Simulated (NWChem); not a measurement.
**Run report: C$_{2}$H$_{4}$F$_{2}$SZn, single-point calculation**

The run: single-point calculation of C$_{2}$H$_{4}$F$_{2}$SZn. Method and program: B97-D/6-31G*, RKS, dispersion own D2 (NWChem 7.3.0).

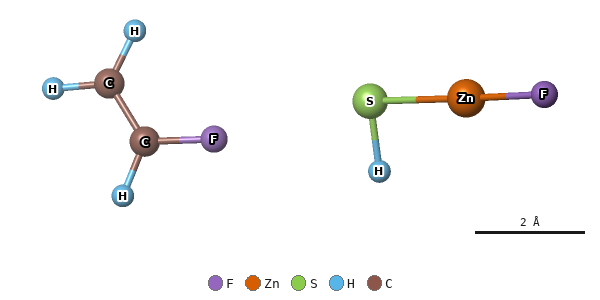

**Figure 1.** The structure (ball-and-stick view, seen at a tilt). Sticks mark near contacts.

Input
```
start c2h4f2szn
memory 2200 mb

geometry units bohr noautosym nocenter noautoz
 F   -0.77894511   0.52364311   4.48201463
 Zn  -0.61775147   0.30556871   1.19105658
 S   -0.47980146   0.06198302  -2.84577637
 H    1.87649804  -0.89119484  -2.82727595
 C   -3.12812035  -2.94277601 -11.20388384
 C   -1.48812153  -4.03925180  -9.68824790
 F   -1.13478054  -3.28173618  -7.30554892
 H   -4.27248180  -1.36589404 -10.58191828
 H   -3.33714295  -3.63313076 -13.11496387
 H   -0.28094558  -5.62123602 -10.17698776
end

basis spherical bse
 * library 6-31G*
end

dft
 xc becke97-d
 grid fine
 convergence energy 1e-08
 iterations 100
 mulliken
 print low
end

task dft
```

Machine: 1 thread of Intel Xeon @ 2.90GHz (Ice Lake), 16 GiB of memory available, shared host.

Launched with:
```bash
nwchem c2h4f2szn.nw > c2h4f2szn.out
```

What the program printed
```
Northwest Computational Chemistry Package (NWChem) 7.3.0
             --------------------------------------------------------

           Job information
           ---------------

    nwchem branch   = 7.3.0
    use scalapack   = T
    input           = c2h4f2szn.nw
    prefix          = c2h4f2szn.
    data base       = ./c2h4f2szn.db
    status          = startup
    nproc           =        1

           Memory information
           ------------------

    heap     =     72089600 doubles =      550.0 Mbytes
    stack    =     72089597 doubles =      550.0 Mbytes
    global   =    144179200 doubles =     1100.0 Mbytes (distinct from heap & stack)
    total    =    288358397 doubles =     2200.0 Mbytes
    verify   = yes
    hardfail = no

           Directory information
           ---------------------

  0 permanent = .
  0 scratch   = .

                                NWChem Input Module
                                -------------------

                             Geometry "geometry" -> ""
                             -------------------------

 Output coordinates in a.u. (scale by  1.000000000 to convert to a.u.)

  No.       Tag          Charge          X              Y              Z
 ---- ---------------- ---------- -------------- -------------- --------------
    1 F                    9.0000    -0.77894511     0.52364311     4.48201463
    2 Zn                  30.0000    -0.61775147     0.30556871     1.19105658
    3 S                   16.0000    -0.47980146     0.06198302    -2.84577637
    4 H                    1.0000     1.87649804    -0.89119484    -2.82727595
    5 C                    6.0000    -3.12812035    -2.94277601   -11.20388384
    6 C                    6.0000    -1.48812153    -4.03925180    -9.68824790
    7 F                    9.0000    -1.13478054    -3.28173618    -7.30554892
    8 H                    1.0000    -4.27248180    -1.36589404   -10.58191828
    9 H                    1.0000    -3.33714295    -3.63313076   -13.11496387
   10 H                    1.0000    -0.28094558    -5.62123602   -10.17698776

      Atomic Mass
      -----------

      F                 18.998400
      Zn                63.929100
      S                 31.972070
      H                  1.007825
      C                 12.000000

 Effective nuclear repulsion energy (a.u.)     437.6358559490

            Nuclear Dipole moment (a.u.)
            ----------------------------
        X                 Y               Z
 ---------------- ---------------- ----------------
   -77.1444218800   -68.0676705300  -197.2664694300

            XYZ format geometry
            -------------------
    10
 geometry
 F                    -0.41220003     0.27710002     2.37178017
 Zn                   -0.32690002     0.16170001     0.63028004
 S                    -0.25390002     0.03280000    -1.50592011
 H                     0.99300007    -0.47160003    -1.49613011
 C                    -1.65533012    -1.55725011    -5.92884043
 C                    -0.78748006    -2.13748016    -5.12680037
 F                    -0.60050004    -1.73662012    -3.86593028
 H                    -2.26090017    -0.72280005    -5.59971040
 H                    -1.76594013    -1.92257014    -6.94014050
 H                    -0.14867001    -2.97463021    -5.38543039

 ==============================================================================
                                internuclear distances
 ------------------------------------------------------------------------------
       center one      |      center two      | atomic units |       a.u.
 ------------------------------------------------------------------------------
    2 Zn               |   1 F                |     3.30211  |     3.30211
    3 S                |   2 Zn               |     4.04653  |     4.04653
    4 H                |   3 S                |     2.54186  |     2.54186
    6 C                |   5 C                |     2.48777  |     2.48777
    7 F                |   6 C                |     2.52506  |     2.52506
    8 H                |   5 C                |     2.04523  |     2.04523
    9 H                |   5 C                |     2.04267  |     2.04267
   10 H                |   6 C                |     2.04910  |     2.04910
 ------------------------------------------------------------------------------
                         number of included internuclear distances:          8
 ==============================================================================

 ==============================================================================
                                 internuclear angles
 ------------------------------------------------------------------------------
        center 1       |       center 2       |       center 3       |  degrees
 ------------------------------------------------------------------------------
    1 F                |   2 Zn               |   3 S                |   179.09
    2 Zn               |   3 S                |   4 H                |    92.69
    6 C                |   5 C                |   8 H                |   121.56
    6 C                |   5 C                |   9 H                |   119.24
    8 H                |   5 C                |   9 H                |   119.20
    5 C                |   6 C                |   7 F                |   122.34
    5 C                |   6 C                |  10 H                |   125.68
    7 F                |   6 C                |  10 H                |   111.98
 ------------------------------------------------------------------------------
                            number of included internuclear angles:          8
 ==============================================================================

 Summary of "ao basis" -> "" (spherical)
 ------------------------------------------------------------------------------
       Tag                 Description            Shells   Functions and Types
 ---------------- ------------------------------  ------  ---------------------
 *                           6-31G*                   on all atoms

                                 NWChem DFT Module
                                 -----------------

                      Basis "ao basis" -> "ao basis" (spherical)
                      -----
  [basis functions not shown]

 Summary of "ao basis" -> "ao basis" (spherical)
 ------------------------------------------------------------------------------
       Tag                 Description            Shells   Functions and Types
 ---------------- ------------------------------  ------  ---------------------
 F                           6-31G*                  6       14   3s2p1d
 Zn                          6-31G*                 12       34   5s4p2d1f
 S                           6-31G*                  8       18   4s3p1d
 H                           6-31G*                  2        2   2s
 C                           6-31G*                  6       14   3s2p1d

  Caching 1-el integrals
   Time after variat. SCF:      1.2

     ---------------------------------------------
      Total Density - Mulliken Population Analysis
     ---------------------------------------------

    Atom       Charge   Shell Charges
 -----------   ------   -------------------------------------------------------
    1 F    9     9.81   2.00  0.96  3.55  1.02  2.28  0.01
    2 Zn  30    28.86   2.00  2.00  6.00  2.00  6.00  0.48  0.22  0.19  0.02  6.82  3.13  0.01
    3 S   16    16.60   2.00  2.00  5.98  1.33  3.13  0.53  1.61  0.03
    4 H    1     0.74   0.39  0.34
    5 C    6     6.69   2.00  0.74  2.08  0.62  1.23  0.03
    6 C    6     5.52   2.00  0.70  1.61  0.49  0.66  0.07
    7 F    9     9.43   2.00  0.94  3.39  1.00  2.09  0.01
    8 H    1     0.77   0.46  0.31
    9 H    1     0.75   0.46  0.30
   10 H    1     0.82   0.48  0.35
   Time prior to 1st pass:      1.2

           Memory utilization after 1st SCF pass:
           Heap Space remaining (MW):       35.15            35147712
          Stack Space remaining (MW):       72.09            72088756

   convergence    iter        energy       DeltaE   RMS-Dens  Diis-err    time
 ---------------- ----- ----------------- --------- --------- ---------  ------
 d= 0,ls=0.0,diis     1  -2456.1018143518 -2.89D+03  2.17D-02  1.24D+00     4.5
 d= 0,ls=0.0,diis     2  -2454.8969026398  1.20D+00  1.54D-02  1.44D+01     7.4
 d= 0,ls=0.0,diis     3  -2456.2249532698 -1.33D+00  5.27D-03  2.98D-01    10.3
 d= 0,ls=0.0,diis     4  -2456.2402398319 -1.53D-02  2.21D-03  1.95D-01    13.3
 d= 0,ls=0.0,diis     5  -2456.2608757886 -2.06D-02  6.77D-04  5.70D-03    16.4
  Resetting Diis
 d= 0,ls=0.0,diis     6  -2456.2614326166 -5.57D-04  2.78D-04  2.07D-03    19.6
 d= 0,ls=0.0,diis     7  -2456.2616811412 -2.49D-04  1.66D-04  9.62D-05    22.7
 d= 0,ls=0.0,diis     8  -2456.2616460955  3.50D-05  1.15D-04  4.42D-04    25.8
 d= 0,ls=0.0,diis     9  -2456.2616904658 -4.44D-05  1.81D-05  7.88D-06    28.9
 d= 0,ls=0.0,diis    10  -2456.2616913274 -8.62D-07  4.45D-06  6.58D-07    32.1
 d= 0,ls=0.0,diis    11  -2456.2616914096 -8.22D-08  1.18D-06  2.68D-08    35.2
 d= 0,ls=0.0,diis    12  -2456.2616914127 -3.09D-09  3.42D-07  1.72D-09    38.3

         Total DFT energy =    -2456.261691412678
      One electron energy =    -4290.892666328905
           Coulomb energy =     1528.046583236971
    Exchange-Corr. energy =     -131.046403104382
 Nuclear repulsion energy =      437.635855949047

    Dispersion correction =       -0.005061165410

 Numeric. integr. density =       80.000097752820

     Total iterative time =     37.1s

     ---------------------------------------------
      Total Density - Mulliken Population Analysis
     ---------------------------------------------

    Atom       Charge   Shell Charges
 -----------   ------   -------------------------------------------------------
    1 F    9     9.46   2.00  0.93  3.29  1.04  2.19  0.01
    2 Zn  30    29.38   2.00  2.00  6.00  2.00  6.00  0.77  0.56  0.09  0.09  6.84  3.02  0.01
    3 S   16    16.28   2.00  2.00  5.97  1.38  3.08  0.50  1.31  0.04
    4 H    1     0.89   0.51  0.38
    5 C    6     6.40   2.00  0.69  2.09  0.58  1.01  0.03
    6 C    6     5.79   2.00  0.70  1.97  0.42  0.63  0.07
    7 F    9     9.26   2.00  0.94  3.32  1.02  1.96  0.02
    8 H    1     0.83   0.53  0.30
    9 H    1     0.84   0.53  0.31
   10 H    1     0.86   0.54  0.32

     -------------------------------------------
      Total Density - Lowdin Population Analysis
     -------------------------------------------

    Atom       Charge   Shell Charges
 -----------   ------   -------------------------------------------------------
    1 F    9     9.35   1.99  0.94  3.18  0.90  2.33  0.02
    2 Zn  30    29.57   2.00  2.00  5.99  1.98  5.97  0.58  0.63  0.23  0.29  6.69  3.19  0.02
    3 S   16    16.23   2.00  1.99  5.90  1.11  2.81  0.57  1.79  0.05
    4 H    1     0.87   0.48  0.39
    5 C    6     6.33   1.99  0.56  1.90  0.44  1.38  0.06
    6 C    6     5.99   1.99  0.54  1.76  0.41  1.12  0.17
    7 F    9     9.08   1.99  0.93  3.19  0.81  2.12  0.04
    8 H    1     0.85   0.49  0.36
    9 H    1     0.85   0.49  0.36
   10 H    1     0.88   0.51  0.37

 Task  times  cpu:       38.3s     wall:       38.3s
 Total times  cpu:       38.3s     wall:       38.3s
```

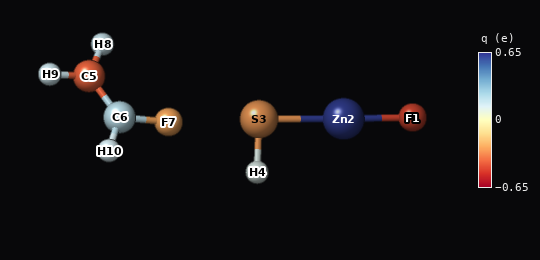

**Figure 2.** Mulliken charges, as the colour of each atom (ball-and-stick view, seen at a tilt; atoms are numbered from 1 in the order of the input). By element: F −0.46 to −0.26, Zn +0.62, S −0.28, H +0.11 to +0.17 and C −0.40 to +0.21 e.

Key numbers

```csv
quantity,value
outcome,converged
total energy,−2456.261691 hartree
dispersion energy,−0.005061 hartree
wall time,39 s
peak memory,0.12 GiB
```
